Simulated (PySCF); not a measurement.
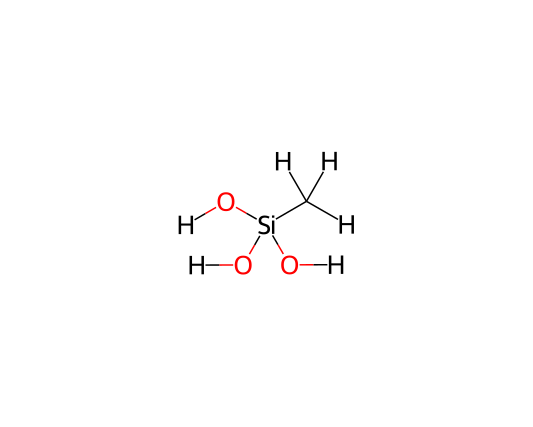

The drawing above gives the connectivity. Computed geometry: PBE0-D3(BJ)/def2-SVP optimisation. No frequency run is at hand to confirm it as a minimum.

What does the molecule look like in three dimensions?

Formula CH₆O₃Si. SMILES: `C[Si](O)(O)O`. It has no ring. Among its groups: Si–O bond. Coordination: 1 C tetrahedral; 1 Si tetrahedral; 3 O bent.

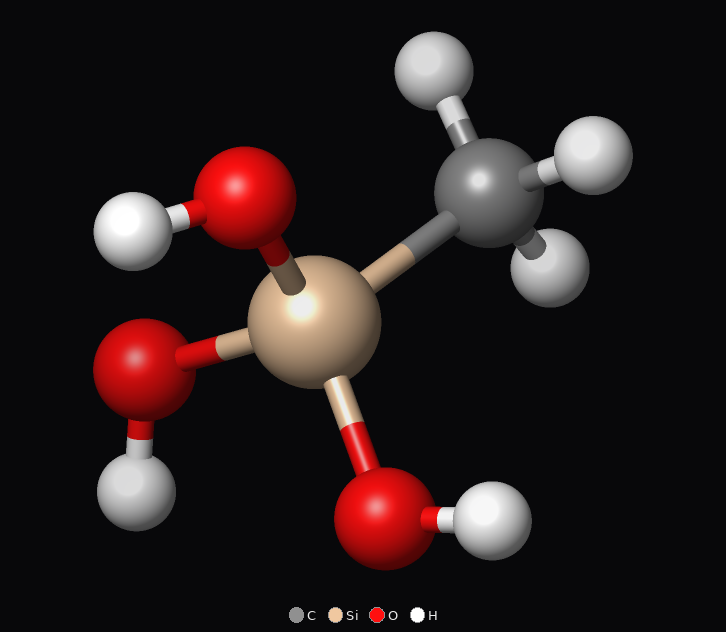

The PBE0-D3(BJ)/def2-SVP geometry optimisation behind this (11 atoms in its input) took 55 s on one thread of Arm Neoverse V1, with a peak memory of 0.42 GiB. The host was shared with other jobs, which can slow a run.
